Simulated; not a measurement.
## Single-point calculation of C₂H₁₀B₂

- system: C₂H₁₀B₂ (diborane 1,1-di Me)
- method: RKS PBE with 5 % exact exchange/def2-TZVP

The geometry comes from this level: PBE0-D4/def2-SVP.

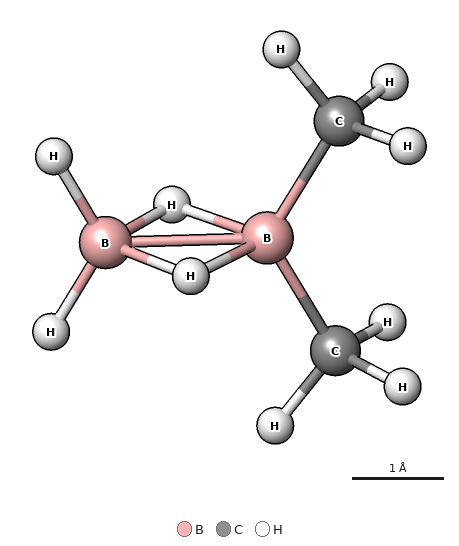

Fig. 1: The structure as given in the input (ball-and-stick view, seen at a tilt).

The input
```yaml
crystal:
  periodic: [false, false, false]
  atoms:
    - {symbol: B, position_ang: [0.019768, -0.014021, 0.059266]}
    - {symbol: C, position_ang: [-0.848722, 0.450486, 1.297169]}
    - {symbol: C, position_ang: [1.369031, -0.815402, 0.258576]}
    - {symbol: H, position_ang: [-0.775432, -0.661209, -0.852702]}
    - {symbol: B, position_ang: [-0.534756, 0.374928, -1.598795]}
    - {symbol: H, position_ang: [-1.564601, 0.984948, -1.744303]}
    - {symbol: H, position_ang: [0.132209, 0.019482, -2.538316]}
    - {symbol: H, position_ang: [0.226839, 1.045660, -0.787503]}
    - {symbol: H, position_ang: [-0.250299, 1.103685, 1.954305]}
    - {symbol: H, position_ang: [-1.130697, -0.421414, 1.910895]}
    - {symbol: H, position_ang: [-1.767793, 0.989442, 1.025996]}
    - {symbol: H, position_ang: [1.174730, -1.750730, 0.809926]}
    - {symbol: H, position_ang: [2.066539, -0.233474, 0.884067]}
    - {symbol: H, position_ang: [1.883194, -1.072381, -0.678600]}
basis:
  gaussian: {orbitals: def2-TZVP, initial_orbitals: start.molden}
hamiltonian: {xc: {text: "exchange = 0.95*pbe_x + 0.05*exact_x\ncorrelation = pbe_c"}}
scf: {omitted_lower_state_checks: [starts]}
output: {orbitals: {seedname: orbitals}}
```

Launched with:
```bash
dft run in.yaml --threads 4 --pin off --events-out ev --progress --plain --max-ram 3916MiB
```

What the program printed
```
Functional definition: unnamed
  exchange = 0.95*pbe_x + 0.05*exact_x
  correlation = pbe_c
these checks for a lower state are left out or cut short: starts
1138 factors; their error is unknown
mean field evaluation 1: about -3585.4797 eV, gradient 5.8e0 eV
mean field evaluation 2: about -3585.5248 eV, gradient 4.3e-2 eV
mean field evaluation 4: about -3585.5034 eV, gradient 2.2e-4 eV
mean field -3585.50341956 eV, -131.7648203273 hartree, gradient 2.1e-5 eV, S^2 0.000000; 0 other end points of the search recorded, 0 dependent functions left out
reference -3585.50346502 eV, -131.7648219981 hartree; 16, 16 occupied and 168, 168 virtual orbitals, 1138 factors
Total energy: -3585.50346502 eV, -131.7648219981 hartree
Checks for a lower state left out: starts
```

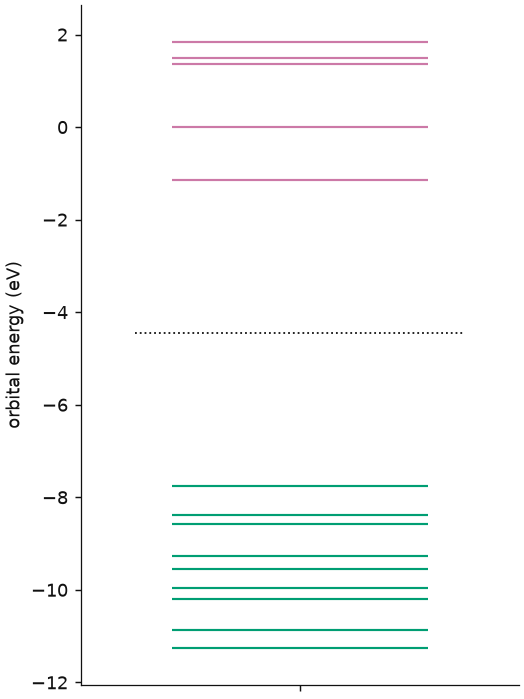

Fig. 2: Orbital energies near the frontier; the dotted line parts filled from empty levels, and levels within 0.02 eV of each other stand side by side. Highest filled −7.75 eV, lowest empty −1.14 eV, 6.61 eV apart.

Summary

- outcome: converged
- total energy: −3585.5035 eV
- SCF solution under orbital rotations: stable
- HOMO: −7.75 eV
- LUMO: −1.14 eV
- hardware: 4 threads of Arm Neoverse V2, 23 GiB of memory available, shared host
- wall time: 1.2 s (CPU time 4.3 s)
- peak memory: 0.36 GiB
